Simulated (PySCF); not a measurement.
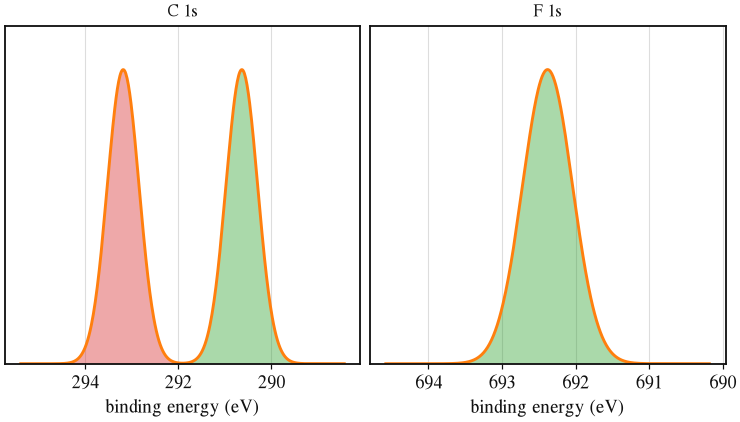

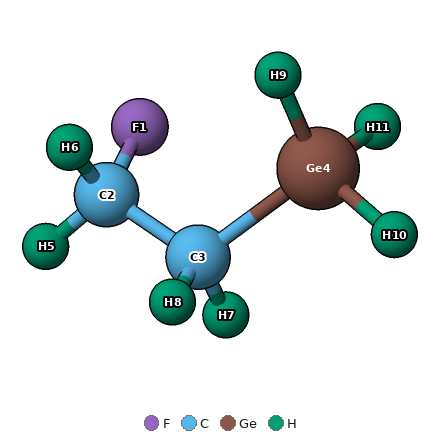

Simulated XPS of C₂H₇FGe, SMILES FC[CH2][GeH3], singlet. Vertical core-electron binding energies by ΔSCF (SCAN, pcX-2 on the ionised atom, pcseg-1 elsewhere, spin-free X2C; PySCF, at a PBE0-D3(BJ)/def2-SVP geometry (no frequency check)), gas phase, against the vacuum level. One atom of each kind was ionised; within a panel, areas follow the number of like atoms, each panel is scaled alone, Gaussians of 0.8 eV full width. Only the regions named are shown.

**Assign the components.**

```csv
level,atoms,binding energy (eV)
C 1s,C2,293.2
C 1s,C3,290.6
F 1s,F1,692.4
```

**How large is the chemical shift across the C 1s region?**

2.5 eV, from C3 at 290.6 eV to C2 at 293.2 eV.

Caveats: one conformer of a flexible molecule.

Cost: the PySCF run behind this (11 atoms in its input) took 17 s of wall time on one thread of Arm Neoverse V1, with a peak memory of 0.46 GiB. The host was shared with other jobs, which can slow a run.
